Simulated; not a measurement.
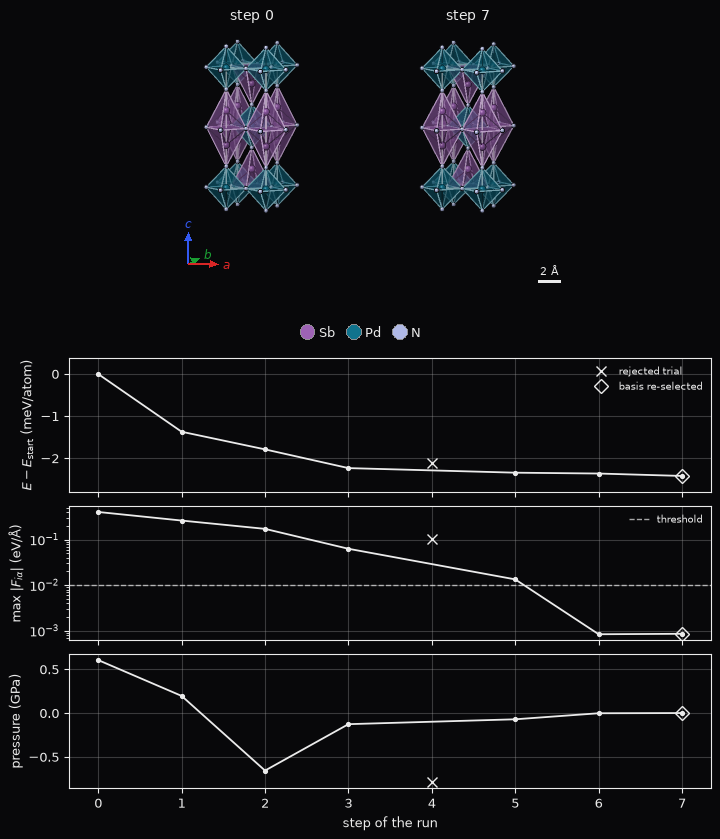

First and last geometry of a relaxation of crystalline Sb2PdN4 (built on the K2MgH4-139 type type), with the history of the run. Style: polyhedral. Shown: the conventional cell (2 times the calculation's cell), slightly off an axis. Lengths and directions refer to the drawn axes.

These are results of an electronic-structure code, DFT, r2SCAN+rVV10, plane waves, PAW, not measurements. Settings: plane-wave cutoff 500 eV; k-point mesh 8 × 8 × 8; occupations fermi dirac; smearing width 0.03 eV; no spin polarisation; cell and atoms relaxed; force threshold 0.01 eV/Å; at most 120 steps.

Q: What do the curves and the structures tell?

A: It converged. The largest moves relative to the cell, 0.023 Å, are those of N atoms. By element the largest moves are N 0.023 Å, Sb 0.003 Å. Pd stays in place. The volume changes by +0.8 %, with a = b 3.918 → 3.952 Å (+0.9 %), c 11.471 → 11.360 Å (−1.0 %). Among the contacts that change: N–Sb 2.030 → 1.991 Å, N–Pd 1.959 → 1.976 Å. The space group stays I4/mmm (No. 139). After 5 accepted moves (7 points after the start) the energy has fallen by 2.4 meV per atom. Largest force component: 0.4 eV/Å at the start, 0.00085 eV/Å at the end. Pressure: 0.61 GPa at the start and 0.00 GPa at the end. The line search rejected the trial step at point 4 of the run, counted from 0. The SCF was repeated once at an unchanged geometry on a basis and grid sized afresh for the cell, which shifted the energy by 0.1 meV per atom at most.

Cost: the r2SCAN+rVV10 relaxation behind this (7 atoms in its input) took 74 s of wall time on 4 threads of Arm Neoverse V1, with a peak memory of 0.88 GiB. Launch command: `dft run input.yaml --threads 4 --pin off --max-ram 4608MiB --backend cpu --events-out ev --progress --plain --runs-dir out`. The host was shared, and the program was a development build.
